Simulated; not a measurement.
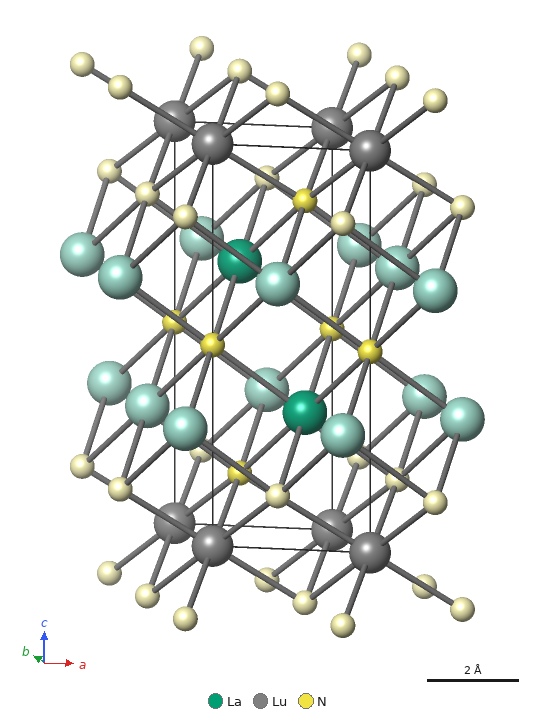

The image is a ball-and-stick drawing of a crystal, viewed slightly off an axis. The conventional unit cell is drawn as a box. Bonded neighbours in the next cells are drawn too, in fainter colours.

La2LuN3, space group P-3m1 (No. 164), a = 3.619 Å, b = 3.619 Å, c = 8.938 Å, α = 90.00°, β = 90.00°, γ = 120.00°. Provenance: a structure type filled with these elements by a generator (whether the compound takes this form wasn't checked). Earlier steps of the study, as a rule a relaxation of our own, may have changed the cell and positions, so they can lie some per cent off the listed ones. A calculation with the program used it as input.

This one geometry was computed with an electronic-structure code (DFT, plane waves, PAW) at four levels of theory: PBE with spin-orbit coupling, PBE, PBEsol and r2SCAN.

**Which level gives the highest pressure at this volume, and what does that say about its equilibrium volume?**

Highest: PBE with spin-orbit coupling (-0.1 GPa) and PBE (0.0 GPa), which points to the largest equilibrium volume. Lowest, with the smallest volume: PBEsol (-4.7 GPa). Levels within 0.5 GPa of each other can't be told apart.

**How does the band gap change with the level of theory?**

PBE with spin-orbit coupling: a gap of 0.17 eV, direct; PBEsol: a gap of 0.17 eV, indirect; PBE: a gap of 0.24 eV, indirect; r2SCAN: a gap of 0.53 eV, indirect.

**Collect the results in a table.**

| level | cutoff (eV) | k-mesh of the run's cell | gap (eV) | pressure (GPa) |
| --- | --- | --- | --- | --- |
| PBE with spin-orbit coupling | 420 | 12×12×4 | 0.17 | -0.1 |
| PBE | 420 | 12×12×4 | 0.24 | 0.0 |
| PBEsol | 420 | 12×12×4 | 0.17 | -4.7 |
| r2SCAN | 500 | 12×12×4 | 0.53 | -1.1 |

Gaps are taken on the k-mesh, the band path or extra points of each run.

Wall-clock times with 6 atoms in the input: PBE single point, 25 s; PBEsol single point, 28 s; r2SCAN single point, 40 s; PBE single point with spin-orbit coupling, 1.8 min. They ran on 4 threads of Arm Neoverse V1. Launch command: `dft run input.yaml --threads 4 --pin off --max-ram 8192MiB --backend cpu --events-out ev --progress --plain --runs-dir out`. This isn't a like-for-like benchmark. The hosts were shared, so the times are rough. The program was a development build.
